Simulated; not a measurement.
# Niobium, beta-Sn type under r²SCAN: structure, energy and stiffness, part 2 of 2

What does r²SCAN give for niobium in the beta-Sn type structure? We relax it, solve it on a dense k-mesh, then scale the cell to 7 volumes from 88 to 112 % of the relaxed one and try a fit of the equation of state. The start is ferromagnetic. The k-meshes are 13×13×9 for the relaxation; 22×22×11 for the dense run; 22×22×11 for the volumes.

DFT, r2SCAN, plane waves (500 eV) with PAW, scalar-relativistic.

## Step 4: Volume × 0.88

input.yaml

```yaml
crystal:
  lattice:
    - [-1.8364780491, 1.8376273394, 1.3124575964]
    - [1.8376273394, -1.8364780491, 1.3124575964]
    - [3.3478123228, 3.3478123228, -1.3103526691]
  atoms:
    - { symbol: Nb, position: [4.5446e-06, 0.9999954554, 1.0], spin: 1.0 }
    - { symbol: Nb, position: [0.7499954554, 0.2500045446, 0.5], spin: 1.0 }
hamiltonian:
  xc: r2scan
  pseudopotentials:
    kind: paw
    paw:
      Nb: "pseudopotentials/Nb.paw"
basis:
  ecutwfc: 500
  fft_grid_basis: typed
kpoints:
  mp_grid: { grid: [22, 22, 11], shift: [0, 0, 0] }
magnetization:
  spin_polarized: true
scf:
  occupations: { method: fermi_dirac, width: 0.05 }
output:
  stress: true
  write_density: true
  write_potential: true
  elf: true
  volumetric_format: npy
```

What it wrote (excerpt; [...] marks lines left out):

```text
Warning: RAYON_NUM_THREADS=2 ignored (pool sized by the plan → 2); use --threads N
[...]
Pseudopotentials: kind: paw
Pseudopotential: Nb, paw, valence charge 13, recommended cutoff 500 eV (meta_gga), <dir>
Functional definition: r2SCAN
[...]
Crystal: 2 atoms, lattice volume = 32.293 Å³
Basis set: ecut = 500 eV, 821 PW (Γ), exchange–correlation on 96×96×144 points (64 copies of the dense FFT grid, shifted against one another)
Bands: 18, of which v1, the nominal top of the filled ones, is band 13 counted from 1 (12 counted from 0)
Symmetry: 4 space group operations
[...]
WARN: the starting moments were not kept: the SCF closed with an absolute magnetisation of 5.0e-6 μB, where they sum to 2 μB in size (2 sites). That is at most 0.1 of that sum. Measured as dr2_m measures the in/out step, that magnetisation stands 2.8e-12 eV from none, at or under the [...]
Free energy (F): -9126.640596 eV
[...]
E sigma→0 (E₀):  -9126.633310 eV
Entropy (-TS):   -0.014572 eV (-7.286 meV/atom)
Fermi energy:    20.375032 eV
[...]
--- Stress (GPa, compression-positive) ---
       27.103755      -0.321748      -0.040190
       -0.321748      27.103755      -0.040190
       -0.040190      -0.040190      28.643334
  P = ⅓ Tr σ = 27.6169 GPa (276.169 kbar)
--- Band table (eV; the first three rows and the last of 2796) ---
  k-point 0 ↑: bands = ["-35.9718", "-35.6165", "-12.2289", "-10.6484", "-10.2919", "-10.2834", "-9.9679", "-9.9627", "13.7509", "15.9234", "19.0652", "19.2384", "21.2267", "21.5238", "22.0627", "22.6755", "22.8515", "24.8328"]
[...]
```

Wall time 3.1 min (2 threads of an Arm CPU, shared host); peak memory 1.7 GiB.

Axes a, b and c in the maps are those of this run's conventional cell (a, b, c = 2.625, 5.196, 9.471 Å).

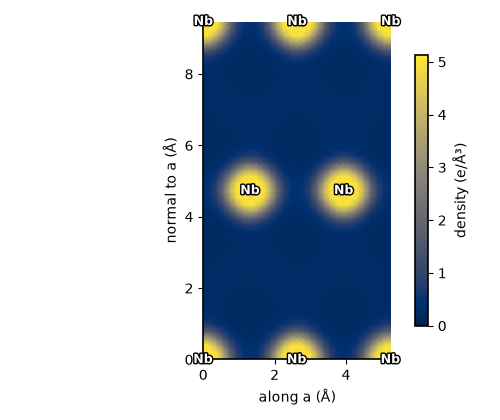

Density in a lattice plane of the grid's cell (edges 2.62 and 9.47 Å, at 0.000 of the third edge), which holds Nb. Only atoms in the plane are labelled. It is the smooth density of the valence electrons, not physical close to the nuclei.

## Step 5: Volume × 0.92

input.yaml, as its differences from that of step 4:

```diff
@@ -2,5 +2,5 @@
   lattice:
-    - [-1.8364780491, 1.8376273394, 1.3124575964]
-    - [1.8376273394, -1.8364780491, 1.3124575964]
-    - [3.3478123228, 3.3478123228, -1.3103526691]
+    - [-1.8638922109, 1.8650586574, 1.3320494041]
+    - [1.8650586574, -1.8638922109, 1.3320494041]
+    - [3.3977870387, 3.3977870387, -1.3299130554]
   atoms:
@@ -25,5 +25 @@
   stress: true
-  write_density: true
-  write_potential: true
-  elf: true
-  volumetric_format: npy
```

What it wrote (excerpt; [...] marks lines left out):

```text
Warning: RAYON_NUM_THREADS=2 ignored (pool sized by the plan → 2); use --threads N
[...]
[... 3 set-up lines as earlier in the session ...]
[...]
Crystal: 2 atoms, lattice volume = 33.760 Å³
Basis set: ecut = 500 eV, 857 PW (Γ), exchange–correlation on 96×96×160 points (64 copies of the dense FFT grid, shifted against one another)
Bands: 18, of which v1, the nominal top of the filled ones, is band 13 counted from 1 (12 counted from 0)
[... 1 set-up line as earlier in the session ...]
[...]
WARN: the starting moments were not kept: the SCF closed with an absolute magnetisation of 1.1e-5 μB, where they sum to 2 μB in size (2 sites). That is at most 0.1 of that sum. Measured as dr2_m measures the in/out step, that magnetisation stands 1.5e-11 eV from none, at or under the [...]
SCF converged after 13 iterations
Magnetization: 0.0000 μB (13.0000 up, 13.0000 down)
Absolute magnetization: 0.0000 μB (∫|ρ↑−ρ↓|, with the PAW one-centre terms)
Spin contamination: 0.0000 ħ² per cell (⟨S²⟩ above its minimum at these occupations)
Per-site moments (μB) at R_I (Å): [(3.033118826537076e-6, 1.09894096905276), (3.0331188263883643e-6, 1.09894096905276)]
Free energy (F): -9126.841588 eV
[...]
E sigma→0 (E₀):  -9126.833903 eV
Entropy (-TS):   -0.015369 eV (-7.685 meV/atom)
Fermi energy:    19.357057 eV
[...]
--- Stress (GPa, compression-positive) ---
       16.239390      -0.161802      -0.037006
       -0.161802      16.239390      -0.037006
       -0.037006      -0.037006      17.363359
  P = ⅓ Tr σ = 16.6140 GPa (166.140 kbar)
```

Wall time 2.7 min (2 threads of an Arm CPU, shared host); peak memory 1.7 GiB.

## Step 6: Volume × 0.96

input.yaml, as its differences from that of step 5:

```diff
@@ -2,5 +2,5 @@
   lattice:
-    - [-1.8638922109, 1.8650586574, 1.3320494041]
-    - [1.8650586574, -1.8638922109, 1.3320494041]
-    - [3.3977870387, 3.3977870387, -1.3299130554]
+    - [-1.8905228405, 1.8917059527, 1.3510812526]
+    - [1.8917059527, -1.8905228405, 1.3510812526]
+    - [3.4463334124, 3.4463334124, -1.3489143805]
   atoms:
@@ -25 +25,5 @@
   stress: true
+  write_density: true
+  write_potential: true
+  elf: true
+  volumetric_format: npy
```

What it wrote (excerpt; [...] marks lines left out):

```text
Warning: RAYON_NUM_THREADS=2 ignored (pool sized by the plan → 2); use --threads N
[...]
[... 3 set-up lines as earlier in the session ...]
[...]
Crystal: 2 atoms, lattice volume = 35.228 Å³
Basis set: ecut = 500 eV, 893 PW (Γ), exchange–correlation on 96×96×160 points (64 copies of the dense FFT grid, shifted against one another)
Bands: 18, of which v1, the nominal top of the filled ones, is band 13 counted from 1 (12 counted from 0)
[... 1 set-up line as earlier in the session ...]
[...]
WARN: the starting moments were not kept: the SCF closed with an absolute magnetisation of 1.4e-5 μB, where they sum to 2 μB in size (2 sites). That is at most 0.1 of that sum. Measured as dr2_m measures the in/out step, that magnetisation stands 2.2e-11 eV from none, at or under the [...]
Free energy (F): -9126.950911 eV
[...]
E sigma→0 (E₀):  -9126.942645 eV
Entropy (-TS):   -0.016531 eV (-8.266 meV/atom)
Fermi energy:    18.421077 eV
[...]
--- Stress (GPa, compression-positive) ---
        7.309844      -0.034333      -0.033607
       -0.034333       7.309844      -0.033607
       -0.033607      -0.033607       8.010053
  P = ⅓ Tr σ = 7.5432 GPa (75.432 kbar)
--- Band table (eV; the first three rows and the last of 2796) ---
  k-point 0 ↑: bands = ["-37.9367", "-37.6834", "-13.9826", "-12.7670", "-12.4899", "-12.4853", "-12.2126", "-12.2083", "11.9348", "14.3377", "17.3234", "17.4818", "19.3234", "19.5775", "19.7793", "20.6470", "20.7152", "22.5717"]
[...]
```

Run time: 3.3 min. Hardware: 2 threads of an Arm CPU, shared host; peak memory 1.8 GiB.

## Step 7: Volume × 1.0

input.yaml, as its differences from that of step 6:

```diff
@@ -2,5 +2,5 @@
   lattice:
-    - [-1.8905228405, 1.8917059527, 1.3510812526]
-    - [1.8917059527, -1.8905228405, 1.3510812526]
-    - [3.4463334124, 3.4463334124, -1.3489143805]
+    - [-1.9164236322, 1.9176229534, 1.3695915152]
+    - [1.9176229534, -1.9164236322, 1.3695915152]
+    - [3.4935493264, 3.4935493264, -1.3673949562]
   atoms:
```

What it wrote (excerpt; [...] marks lines left out):

```text
Warning: RAYON_NUM_THREADS=2 ignored (pool sized by the plan → 2); use --threads N
[...]
[... 3 set-up lines as earlier in the session ...]
[...]
Crystal: 2 atoms, lattice volume = 36.696 Å³
Basis set: ecut = 500 eV, 931 PW (Γ), exchange–correlation on 96×96×160 points (64 copies of the dense FFT grid, shifted against one another)
Bands: 18, of which v1, the nominal top of the filled ones, is band 13 counted from 1 (12 counted from 0)
[... 1 set-up line as earlier in the session ...]
[...]
WARN: the starting moments were not kept: the SCF closed with an absolute magnetisation of 1.1e-5 μB, where they sum to 2 μB in size (2 sites). That is at most 0.1 of that sum. Measured as dr2_m measures the in/out step, that magnetisation stands 1.5e-11 eV from none, at or under the [...]
Free energy (F): -9126.984627 eV
[...]
E sigma→0 (E₀):  -9126.975841 eV
Entropy (-TS):   -0.017572 eV (-8.786 meV/atom)
Fermi energy:    17.559448 eV
[...]
--- Stress (GPa, compression-positive) ---
       -0.046713       0.067812      -0.030403
        0.067812      -0.046713      -0.030403
       -0.030403      -0.030403       0.250371
  P = ⅓ Tr σ = 0.0523 GPa (0.523 kbar)
--- Band table (eV; the first three rows and the last of 2796) ---
  k-point 0 ↑: bands = ["-38.8294", "-38.6141", "-14.7867", "-13.7162", "-13.4707", "-13.4671", "-13.2122", "-13.2083", "11.1531", "13.6350", "16.5444", "16.6982", "18.4711", "18.7071", "18.7678", "19.7388", "19.7836", "21.5613"]
[...]
```

Run time: 3.7 min. Hardware: 2 threads of an Arm CPU, shared host; peak memory 1.9 GiB.

## Step 8: Volume × 1.04

input.yaml, as its differences from that of step 7:

```diff
@@ -2,5 +2,5 @@
   lattice:
-    - [-1.9164236322, 1.9176229534, 1.3695915152]
-    - [1.9176229534, -1.9164236322, 1.3695915152]
-    - [3.4935493264, 3.4935493264, -1.3673949562]
+    - [-1.9416426246, 1.9428577282, 1.387614523]
+    - [1.9428577282, -1.9416426246, 1.387614523]
+    - [3.5395223527, 3.5395223527, -1.3853890586]
   atoms:
@@ -25,5 +25 @@
   stress: true
-  write_density: true
-  write_potential: true
-  elf: true
-  volumetric_format: npy
```

What it wrote (excerpt; [...] marks lines left out):

```text
Warning: RAYON_NUM_THREADS=2 ignored (pool sized by the plan → 2); use --threads N
[...]
[... 3 set-up lines as earlier in the session ...]
[...]
Crystal: 2 atoms, lattice volume = 38.164 Å³
Basis set: ecut = 500 eV, 993 PW (Γ), exchange–correlation on 96×96×160 points (64 copies of the dense FFT grid, shifted against one another)
Bands: 18, of which v1, the nominal top of the filled ones, is band 13 counted from 1 (12 counted from 0)
[... 1 set-up line as earlier in the session ...]
[...]
WARN: the starting moments were not kept: the SCF closed with an absolute magnetisation of 1.6e-5 μB, where they sum to 2 μB in size (2 sites). That is at most 0.1 of that sum. Measured as dr2_m measures the in/out step, that magnetisation stands 3.2e-11 eV from none, at or under the [...]
SCF converged after 14 iterations
Magnetization: 0.0000 μB (13.0000 up, 13.0000 down)
Absolute magnetization: 0.0000 μB (∫|ρ↑−ρ↓|, with the PAW one-centre terms)
Spin contamination: 0.0000 ħ² per cell (⟨S²⟩ above its minimum at these occupations)
Per-site moments (μB) at R_I (Å): [(3.82786316044126e-6, 1.14478220093314), (3.8278631604836884e-6, 1.14478220093314)]
Free energy (F): -9126.955754 eV
[...]
E sigma→0 (E₀):  -9126.946612 eV
Entropy (-TS):   -0.018283 eV (-9.142 meV/atom)
Fermi energy:    16.763979 eV
[...]
--- Stress (GPa, compression-positive) ---
       -6.156534       0.165208      -0.027614
        0.165208      -6.156534      -0.027614
       -0.027614      -0.027614      -6.178692
  P = ⅓ Tr σ = -6.1639 GPa (-61.639 kbar)
```

Wall time 3.4 min (2 threads of an Arm CPU, shared host); peak memory 1.9 GiB.

## Step 9: Volume × 1.08

input.yaml, as its differences from that of step 8:

```diff
@@ -2,5 +2,5 @@
   lattice:
-    - [-1.9416426246, 1.9428577282, 1.387614523]
-    - [1.9428577282, -1.9416426246, 1.387614523]
-    - [3.5395223527, 3.5395223527, -1.3853890586]
+    - [-1.9662229888, 1.967453475, 1.4051811286]
+    - [1.967453475, -1.9662229888, 1.4051811286]
+    - [3.58433119, 3.58433119, -1.4029274908]
   atoms:
```

What it wrote (excerpt; [...] marks lines left out):

```text
Warning: RAYON_NUM_THREADS=2 ignored (pool sized by the plan → 2); use --threads N
[...]
[... 3 set-up lines as earlier in the session ...]
[...]
Crystal: 2 atoms, lattice volume = 39.632 Å³
Basis set: ecut = 500 eV, 1009 PW (Γ), exchange–correlation on 96×96×160 points (64 copies of the dense FFT grid, shifted against one another)
Bands: 18, of which v1, the nominal top of the filled ones, is band 13 counted from 1 (12 counted from 0)
[... 1 set-up line as earlier in the session ...]
[...]
WARN: the starting moments were not kept: the SCF closed with an absolute magnetisation of 1.4e-5 μB, where they sum to 2 μB in size (2 sites). That is at most 0.1 of that sum. Measured as dr2_m measures the in/out step, that magnetisation stands 2.7e-11 eV from none, at or under the [...]
Magnetization: 0.0000 μB (13.0000 up, 13.0000 down)
Absolute magnetization: 0.0000 μB (∫|ρ↑−ρ↓|, with the PAW one-centre terms)
Spin contamination: 0.0000 ħ² per cell (⟨S²⟩ above its minimum at these occupations)
Per-site moments (μB) at R_I (Å): [(3.4468215955246173e-6, 1.1592746533313532), (3.446821595467659e-6, 1.1592746533313532)]
Free energy (F): -9126.874890 eV
[...]
E sigma→0 (E₀):  -9126.865424 eV
Entropy (-TS):   -0.018932 eV (-9.466 meV/atom)
Fermi energy:    16.026016 eV
[...]
--- Stress (GPa, compression-positive) ---
      -11.238383       0.257060      -0.025204
        0.257060     -11.238383      -0.025204
       -0.025204      -0.025204     -11.510734
  P = ⅓ Tr σ = -11.3292 GPa (-113.292 kbar)
```

Wall time 3.8 min (2 threads of an Arm CPU, shared host); peak memory 1.9 GiB.

## Step 10: Volume × 1.12

input.yaml, as its differences from that of step 9:

```diff
@@ -2,5 +2,5 @@
   lattice:
-    - [-1.9662229888, 1.967453475, 1.4051811286]
-    - [1.967453475, -1.9662229888, 1.4051811286]
-    - [3.58433119, 3.58433119, -1.4029274908]
+    - [-1.9902036813, 1.991449175, 1.4223191729]
+    - [1.991449175, -1.9902036813, 1.4223191729]
+    - [3.6280468544, 3.6280468544, -1.420038049]
   atoms:
```

What it wrote (excerpt; [...] marks lines left out):

```text
Warning: RAYON_NUM_THREADS=2 ignored (pool sized by the plan → 2); use --threads N
[...]
[... 3 set-up lines as earlier in the session ...]
[...]
Crystal: 2 atoms, lattice volume = 41.100 Å³
Basis set: ecut = 500 eV, 1037 PW (Γ), exchange–correlation on 96×96×160 points (64 copies of the dense FFT grid, shifted against one another)
Bands: 18, of which v1, the nominal top of the filled ones, is band 13 counted from 1 (12 counted from 0)
[... 1 set-up line as earlier in the session ...]
[...]
WARN: the starting moments were not kept: the SCF closed with an absolute magnetisation of 5.8e-6 μB, where they sum to 2 μB in size (2 sites). That is at most 0.1 of that sum. Measured as dr2_m measures the in/out step, that magnetisation stands 3.6e-12 eV from none, at or under the [...]
Magnetization: -0.0000 μB (13.0000 up, 13.0000 down)
Absolute magnetization: 0.0000 μB (∫|ρ↑−ρ↓|, with the PAW one-centre terms)
Spin contamination: 0.0000 ħ² per cell (⟨S²⟩ above its minimum at these occupations)
Per-site moments (μB) at R_I (Å): [(-3.365273115365544e-7, 1.1734135425893528), (-3.3652731161877646e-7, 1.1734135425893528)]
Free energy (F): -9126.750868 eV
[...]
E sigma→0 (E₀):  -9126.741013 eV
Entropy (-TS):   -0.019710 eV (-9.855 meV/atom)
Fermi energy:    15.338763 eV
[...]
--- Stress (GPa, compression-positive) ---
      -15.448419       0.336840      -0.022857
        0.336840     -15.448419      -0.022857
       -0.022857      -0.022857     -15.933657
  P = ⅓ Tr σ = -15.6102 GPa (-156.102 kbar)
```

Run time: 4.1 min. Hardware: 2 threads of an Arm CPU, shared host; peak memory 2 GiB.

## Step 11: Fitting the volumes

The cell was scaled evenly, with its shape and the fractional positions fixed.

| V (Å³/atom) | E − E₀ (meV/atom) | P from the stress (GPa) | P from the fit (GPa) |
| --- | --- | --- | --- |
| 16.146 | 171.3 | 27.62 | 27.56 |
| 16.880 | 71.0 | 16.61 | 16.56 |
| 17.614 | 16.6 | 7.54 | 7.49 |
| 18.348 | 0.0 | 0.05 | 0.00 |
| 19.082 | 14.7 | -6.16 | -6.21 |
| 19.816 | 55.3 | -11.33 | -11.36 |
| 20.550 | 117.5 | -15.61 | -15.64 |

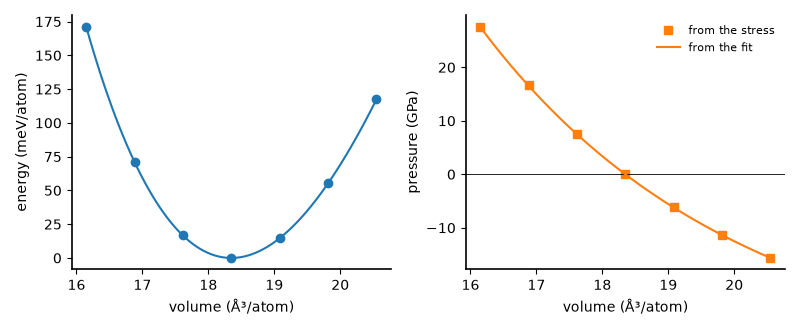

Energy and pressure against volume; the lines are the Birch-Murnaghan fit.

Fit (Birch-Murnaghan, third order): V₀ = 18.348 Å³/atom, B₀ = 170 GPa, B₀′ = 3.7, largest residual 0.05 meV/atom.

## Step 12: What came out

What follows sums up all 2 parts.

| quantity | value |
| --- | --- |
| space group (spins left aside) | Fddd (No. 70) |
| conventional cell | a = 2.739 Å, b = 5.422 Å, c = 9.883 Å |
| volume | 18.348 Å³/atom |
| shortest distance | 2.739 Å |
| gap on the mesh | none (levels filled in part) |
| magnetic state | non-magnetic |
| relative to bcc | +142 meV/atom |
| V₀, B₀, B₀′ | 18.348 Å³/atom, 170 GPa, 3.7 |

From the guessed start the volume shrank by 2.8 % in 18 steps. The cell has left its prototype: it ends as Fddd. What follows belongs to that structure, not to the type named at the start. The mesh has less symmetry than the lattice, which may have let the distortion in. Against the reference form of niobium (bcc, computed apart with the same settings) it stands 142 meV/atom higher. The starting moments do not survive. Levels at the Fermi energy are filled in part, as in a metal. The fitted modulus is 170 GPa; letting shape and positions relax at each volume could only lower it.

Hardware for the timed runs behind this: 2 threads of Intel Xeon Platinum 8375C (Ice Lake). The machines were shared with other jobs. The program was a development build.
